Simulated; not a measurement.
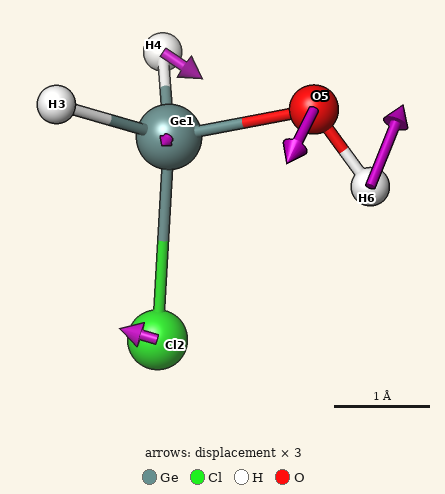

A relaxation of GeH₃OCl. The starting structure is drawn; purple arrows show the displacements, 3 times their true length. The two geometries are superimposed by the best rigid fit.

The picture is a ball-and-stick view, seen at a tilt.

The run prepares the start of a later molecular dynamics calculation, from a guessed geometry.

Theory: RHF/def2-SVP.

Input
```yaml
crystal:
  periodic: [false, false, false]
  atoms:
    - { symbol: Ge, position_ang: [0.0, 0.0, 0.0] }
    - { symbol: Cl, position_ang: [0.0, 0.0, 2.22] }
    - { symbol: H, position_ang: [1.4616, 0.0, -0.5162] }
    - { symbol: H, position_ang: [-0.73, 1.2648, -0.5162] }
    - { symbol: O, position_ang: [-0.8337, -1.4443, -0.5894] }
    - { symbol: H, position_ang: [-1.2883, -1.91, 0.183] }
basis:
  gaussian: { orbitals: def2-SVP }
hamiltonian:
  xc: hf
relax:
  f_tol: 0.02
  max_steps: 40
```

Command:
```bash
dft run input.yaml --threads 1 --pin off --max-ram 2048MiB --backend cpu --events-out ev --progress --plain --runs-dir out
```

Atoms of which element are displaced furthest, and by how much?

Answer. Hydrogen: up to 0.34 Å, against 0.26 Å for oxygen.

What happened in the run?

Answer. Over 13 accepted moves (17 points after the start) the energy falls by 20.1 kJ/mol. Largest force component: 3.1 eV/Å at the start, 0.011 eV/Å at the end. The line search rejected the trial steps at points 6, 7, 13, 15 of the run, counted from 0. The forces were under the threshold at step 14 (counted from 0), but the run went on from there. The largest move after the best rigid fit is that of H6, 0.34 Å. By element the largest moves are H 0.34 Å, O 0.26 Å, Cl 0.14 Å, Ge 0.05 Å. Among the contacts that change: O5–H6 1.010 → 0.945 Å, Ge1–Cl2 2.220 → 2.167 Å, Ge1–H3 1.550 → 1.517 Å, Ge1–O5 1.769 → 1.749 Å. Bond angles that change, for instance: Ge1–O5–H6 109.5° → 118.1°, H3–Ge1–H4 109.5° → 114.9°, Cl2–Ge1–H4 109.5° → 106.4°. Among other motions, groups turn about Ge1–O5 by about 45°. The run took 27 s on 1 thread of Arm Neoverse V1 (shared host), peak memory 0.15 GiB.

Limits of the set-up: Hartree-Fock leaves out electron correlation.
